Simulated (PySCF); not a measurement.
Run report: O⁺, atomic calculation

O⁺, configuration 1s2 2s2 2p2 3s1, multiplicity 4. Computed at this level: unrestricted PBE, dyall-acv3z, spin-free X2C-1e, Gaussian nucleus (PySCF).

The input:
```python
from pyscf import gto, scf, dft, mp, cc
import basis_set_exchange as bse
mol = gto.M(atom="O 0 0 0", charge=1, spin=3, symmetry="D2h",
            basis=gto.basis.parse(bse.get_basis("dyall-acv3z", elements=["O"], fmt="nwchem")),
            nucmod="G")
mf = dft.UKS(mol, xc="PBE").sfx2c1e()
mf.irrep_nelec = {'Ag': (3, 2), 'B1u': (1, 0), 'B2u': (1, 0)}
mf.kernel()
```

The script is an equivalent of what the driver set up; the driver started from orbitals of its own, so the log can be shorter than this script's would be, and it computed the properties (radii, ⟨L²⟩, response) afterwards. It held the occupations shell by shell, which the script's counts by irreducible representation don't always enforce.

Log (extracts):
```
damping factor = 0
level_shift factor = 0
DIIS = <class 'pyscf.scf.diis.CDIIS'>
diis_start_cycle = 1
diis_space = 10
diis_damp = 0
SCF conv_tol = 1e-09
SCF conv_tol_grad = None
number electrons alpha = 5  beta = 2
XC functionals = PBE
    J. P. Perdew, K. Burke, and M. Ernzerhof.,  Phys. Rev. Lett. 77, 3865 (1996)
    J. P. Perdew, K. Burke, and M. Ernzerhof.,  Phys. Rev. Lett. 78, 1396 (1997)
    J. P. Perdew, K. Burke, and M. Ernzerhof.,  Phys. Rev. Lett. 77, 3865 (1996)
    J. P. Perdew, K. Burke, and M. Ernzerhof.,  Phys. Rev. Lett. 78, 1396 (1997)
cycle= 1 E= -73.7102080943478  delta_E= -0.00604  |g|= 0.0107  |ddm|= 0.154
cycle= 2 E= -73.7102379000416  delta_E= -2.98e-05  |g|= 0.00101  |ddm|= 0.0296
cycle= 3 E= -73.7102385302782  delta_E= -6.3e-07  |g|= 0.00012  |ddm|= 0.00487
cycle= 4 E= -73.7102385462938  delta_E= -1.6e-08  |g|= 3.35e-05  |ddm|= 0.000548
cycle= 5 E= -73.7102385469671  delta_E= -6.73e-10  |g|= 6.32e-06  |ddm|= 8.56e-05
converged SCF energy = -73.7102385469671  <S^2> = 3.7510779  2S+1 = 4.0005389
```

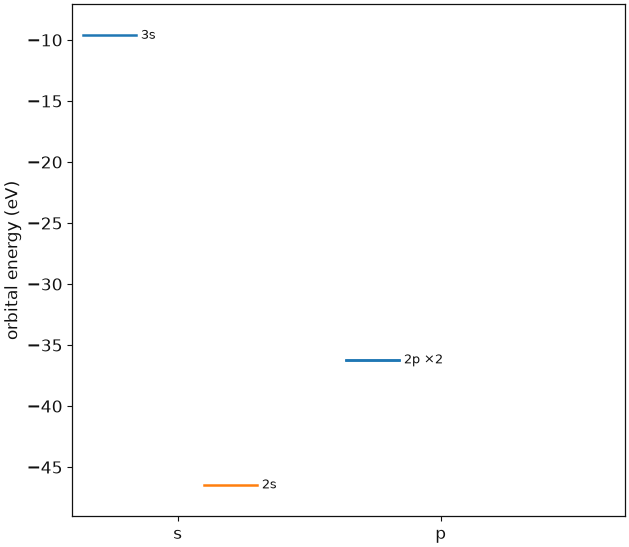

**Figure 1.** Orbital energies of the mean field, from the top down to −46.5 eV, by angular momentum, α spin at the left of each column and β at the right; ×n counts the orbitals under one label. Empty levels that the record names by l alone aren't drawn. The highest filled orbital is 3s α at −9.63 eV, the lowest empty one p α at −35.4 eV.

Summary:

```tsv
quantity	value
outcome	converged
total energy	−73.710239 hartree
⟨S²⟩	3.751
⟨L²⟩	2.01
SCF iterations	5
hardware	1 CPU thread, shared host
CPU time	4.5 s (integrals apart)
```

Notes:

The driver held the occupations shell by shell, and empty p levels lie below the filled 3s. This is not the ground configuration of the species. To bear in mind: unstable response matrix: no polarizability.
